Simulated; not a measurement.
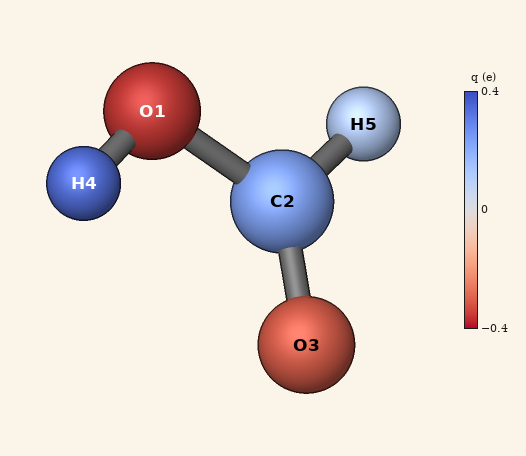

Atoms are coloured by their Mulliken charges. Computed geometry: PBE0-D4/def2-TZVP optimisation. No frequency run is at hand to confirm it as a minimum. Method: RKS PBE0-D4/def2-TZVP.

List the Mulliken charges.

```csv
atom,value (e)
O1,−0.35
C2,0.22
O3,−0.30
H4,0.33
H5,0.10
```

Mulliken values depend strongly on the basis set and can even reverse the polarity of a bond.

Timing: the PBE0-D4/def2-TZVP relaxation behind this (5 atoms in its input) took 7 s of wall time on 2 threads of Arm Neoverse V2. The host was shared, and the program was a development build.
